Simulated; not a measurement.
Input of the run:

```
crystal:
  lattice:
    - [-0.061624, 3.833035, 3.921909]
    - [4.057447, -0.132965, 3.99325]
    - [4.079058, 3.925987, -0.154576]
  atoms:
    - { symbol: Sr, position: [0.273187, 0.224098, 0.25999] }
    - { symbol: Sr, position: [0.75889, 0.752765, 0.727257] }
    - { symbol: Fe, position: [0.545441, 0.46377, 0.473696] }
    - { symbol: O, position: [0.758296, 0.249717, 0.275111] }
    - { symbol: O, position: [0.299477, 0.689769, 0.280742] }
    - { symbol: O, position: [0.229002, 0.778415, 0.744544] }
    - { symbol: O, position: [0.766412, 0.255318, 0.751348] }
    - { symbol: O, position: [0.266578, 0.268276, 0.742685] }
    - { symbol: O, position: [0.730593, 0.706127, 0.245368] }
kpoints:
  mp_grid: { grid: [4, 4, 4], shift: [0.0, 0.5, 0.5] }
magnetization:
  spin_polarized: false
scf:
  occupations: { method: fermi_dirac }
  lower_state_search: "off"
  max_iter: 200
hamiltonian:
  pseudopotentials: { kind: paw }
  xc: pbe
total_charge: -1
basis:
  ecutwfc: 420
  fft_grid_basis: typed
output:
  forces: true
  stress: true
  eigenvalues: true
  bader: true
  populations: true
  elf: true
  write_potential: true
  volumetric_format: npy
  dos:
    e_range: [-12, 8]
    de: 0.05
    projected: { site_lists: { Fe: [Fe], O: [O], Sr: [Sr] } }
checkpoint:
  read: saved_state
```

Command:
```bash
dft run input.yaml --threads 2 --pin off --max-ram 2560MiB --backend cpu --events-out ev --progress --plain --runs-dir out
```

What does the calculation give for the electronic structure?

It is a metal. The density of states at the Fermi level is about 9 per eV and cell (mean within 0.25 eV), or 1 per atom. By projected weight, the states within 0.3 eV of the Fermi level are O 2p (65 %) and Fe 3d (35 %). Over the range shown, the centre of the Fe 3d weight lies 1.7 eV below the Fermi level, and about 60 % of the shell is filled.

The run has no spin polarisation, so a magnetic state may lie lower. The atoms aren't at rest in this cell (largest force 2.5 eV/Å), so the relaxed material can differ. The cell carries a charge of -1 e on a uniform background.

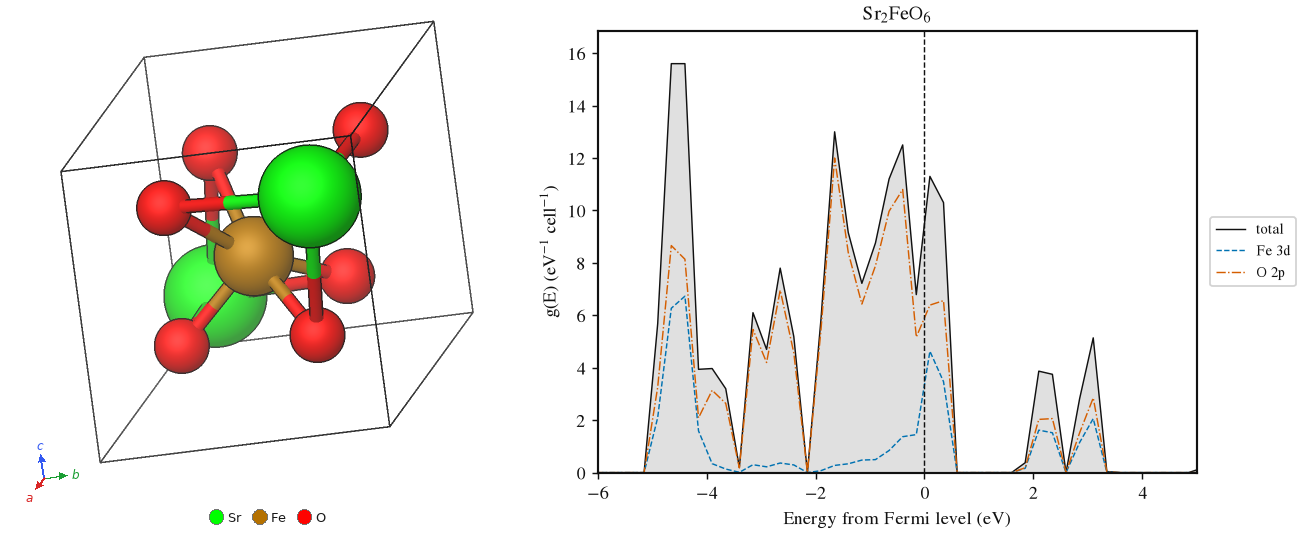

Density of states, beside the structure. Energies are counted from the Fermi level. The partial curves are projected on Löwdin-orthogonalised atomic shells.

Timing: the run behind this (9 atoms in its input) took 1.7 min of wall time on 2 threads (processor not recorded). The program was a development build.
